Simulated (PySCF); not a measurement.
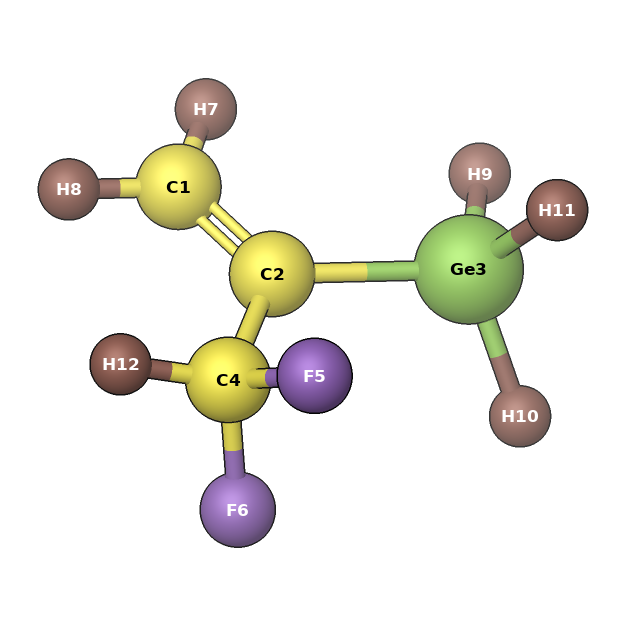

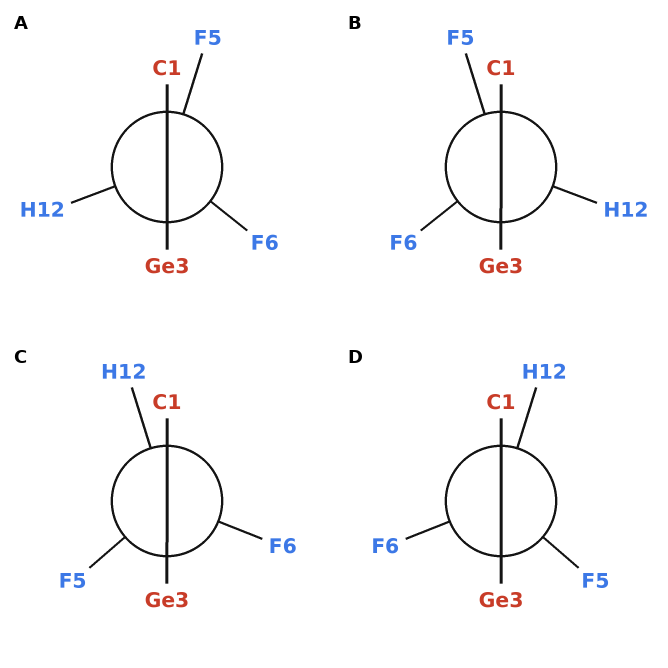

Depth is shown by fading: the farther an atom, the more it takes the colour of the background. Bonds that would overlap in a projection are set slightly apart. The computed structure is the end point of a PBE0-D3(BJ)/def2-SVP optimisation. No frequency run is at hand to confirm it as a minimum.

Question: Which Newman projection shows the view along C2–C4, with C2 in front?

Answer: C. The torsion angle Ge3–C2–C4–F5 is 49°, synclinal (gauche).

Cost: the PBE0-D3(BJ)/def2-SVP geometry optimisation behind this (12 atoms in its input) took 65 s of wall time on one thread of Arm Neoverse V1, with a peak memory of 0.52 GiB. The host was shared with other jobs.
